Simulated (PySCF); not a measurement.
# C4H5BrCl2: NMR shielding calculation

C4H5BrCl2, SMILES ClC(Cl)(Br)C1CC1, computed with GIAO PBE0/pcSseg-1 NMR shielding, non-relativistic, gas phase (PySCF 2.14.0).

The geometry comes from this level: GFN2-xTB. Figures and captions count atoms from 1; the log counts them from 0 in places.

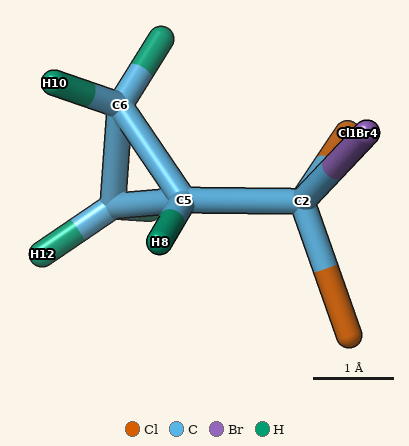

*The structure as given in the input (stick view, seen at a tilt; atoms are numbered from 1 in the order of the input).*

Bond lengths as drawn: Br–C 1.99 Å, C–C 1.49 to 1.50 Å, C–Cl 1.77 to 1.79 Å and C–H 1.08 Å.

## Input file
```
{"job": {"xc": "PBE0", "basis": "pcSseg-1", "kind": "nmr", "pop": true}, "charge": 0, "multiplicity": 1}
Cl     1.743276    -0.807499    -1.279476
C      1.366436     0.299383     0.046956
Cl     2.341735    -0.172818     1.468865
Br     1.930815     2.125395    -0.500004
C     -0.084655     0.330393     0.405513
C     -1.146160     0.182725    -0.644715
C     -0.921216    -0.915101     0.344733
H     -0.274674     1.025067     1.215623
H     -0.831595     0.022660    -1.663997
H     -2.026238     0.799262    -0.551343
H     -0.453242    -1.823704     0.000265
H     -1.643283    -1.066448     1.131552
```

The first line tells a small driver script what to run in PySCF; the rest is the geometry in Å.

Run on 1 CPU thread, shared host.

Command:
```bash
OMP_NUM_THREADS=1 python <driver script> task.json out
```

## What the program printed
```
coarse grid: 53048 points
cycle   1  E = -3648.7387616128  dE = -1.815e-01  |g| = 8.733e-01  |ddm| = 3.400e+00
cycle   2  E = -3648.5550344349  dE =  1.837e-01  |g| = 1.136e+00  |ddm| = 1.406e+00
cycle   3  E = -3648.8104183196  dE = -2.554e-01  |g| = 3.073e-01  |ddm| = 1.222e+00
cycle   4  E = -3648.8301421784  dE = -1.972e-02  |g| = 8.133e-02  |ddm| = 3.520e-01
cycle   5  E = -3648.8313872253  dE = -1.245e-03  |g| = 1.734e-02  |ddm| = 9.624e-02
cycle   6  E = -3648.8314632981  dE = -7.607e-05  |g| = 3.098e-03  |ddm| = 2.174e-02
cycle   7  E = -3648.8314650701  dE = -1.772e-06  |g| = 7.551e-04  |ddm| = 3.496e-03
final grid: 108264 points
cycle   8  E = -3648.8315639451  dE = -7.645e-08  |g| = 8.675e-04  |ddm| = 2.949e-03
cycle   9  E = -3648.8315639003  dE =  4.478e-08  |g| = 1.036e-03  |ddm| = 2.166e-03
cycle  10  E = -3648.8315641036  dE = -2.032e-07  |g| = 1.098e-04  |ddm| = 1.080e-03
cycle  11  E = -3648.8315641063  dE = -2.728e-09  |g| = 2.705e-05  |ddm| = 1.339e-04
cycle  12  E = -3648.8315641065  dE = -1.864e-10  |g| = 4.453e-06  |ddm| = 3.267e-05
```

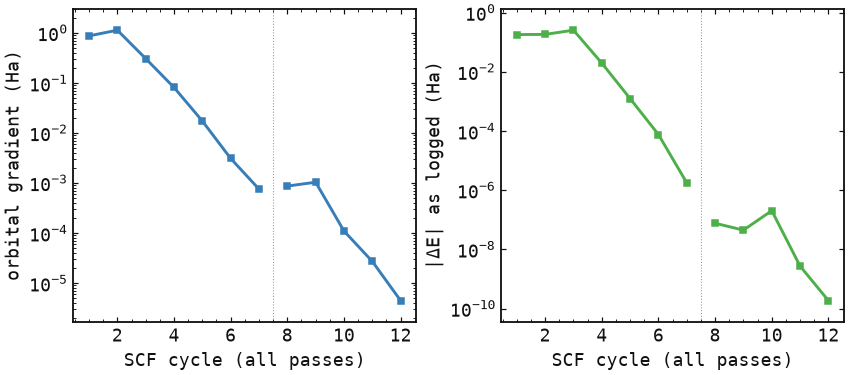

*Convergence of the self-consistent field: orbital gradient and size of the energy change against the SCF cycle. The dotted line marks the change from a coarse to the final integration grid.*

The first 7 cycles use a coarse grid, the final grid takes over at cycle 8, and the field converges after 12 cycles in all.

```
converged SCF energy = -3648.8315641065

GIAO shielding tensors (ppm)
atom      isotropic    diamagn.    paramagn.     s11        s22        s33       span
  0 Cl     539.766    1145.011    -605.245    183.839    489.750    945.709    761.870
  1 C       56.932     237.466    -180.534     50.076     55.695     65.025     14.950
  2 Cl     417.093    1144.483    -727.390     75.294    247.530    928.455    853.162
  3 Br    1206.057    3120.485   -1914.428    213.809    568.072   2836.289   2622.480
  4 C      148.669     247.628     -98.959    106.388    134.448    205.171     98.782
  5 C      175.222     248.852     -73.630    149.244    175.891    200.532     51.288
  6 C      174.386     248.997     -74.611    149.738    175.637    197.783     48.045
  7 H       29.524      29.238       0.287     23.176     28.881     36.515     13.339
  8 H       30.542      28.849       1.693     24.788     30.140     36.697     11.909
  9 H       30.773      28.904       1.869     25.354     25.783     41.183     15.829
 10 H       30.513      28.873       1.640     24.357     30.318     36.863     12.505
 11 H       30.780      28.912       1.868     25.150     25.864     41.326     16.176
```

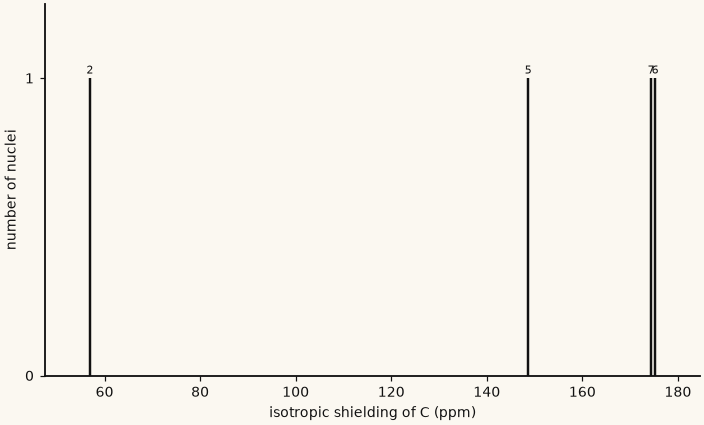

*Isotropic shieldings of the carbon nuclei in this fixed geometry, labelled by atom number; shielding grows to the right, so chemical shift grows to the left.*

The least shielded is C2 (56.9 ppm), the most shielded C6 (175.2 ppm).

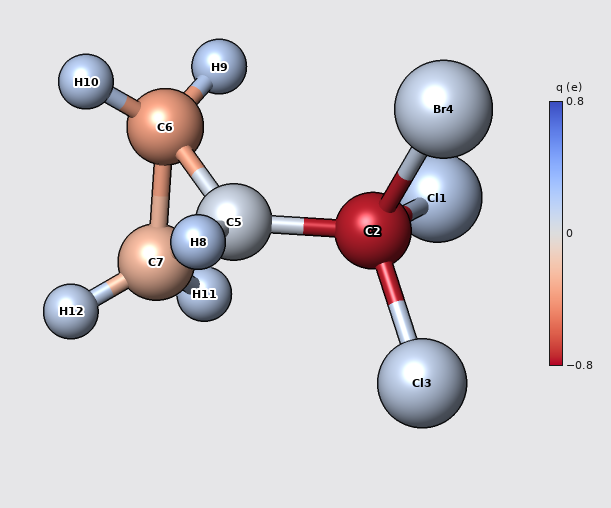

*ESP-fitted charges, as the colour of each atom (ball-and-stick view, seen at a tilt; atoms are numbered from 1 in the order of the input).*

By element: Cl +0.13 to +0.17, C −0.76 to +0.07, Br +0.11 and H +0.15 to +0.21 e.

## Results in brief

| quantity | value |
| --- | --- |
| outcome | converged |
| total energy | −3648.831564 hartree |
| HOMO | −8.19 eV |
| LUMO | −1.36 eV |
| dipole moment | 2.31 D |
| isotropic shielding, Cl | 417.1 to 539.8 ppm |
| isotropic shielding, C | 56.9 to 175.2 ppm |
| isotropic shielding, Br | 1206.1 ppm |
| isotropic shielding, H | 29.5 to 30.8 ppm |
| wall time | 26 s |
| peak memory | 0.99 GiB |

## Notes

Spin–orbit coupling is left out, which matters for the heavy atoms.

Hardware used: one thread of Arm Neoverse V1. The machine was shared with other jobs.
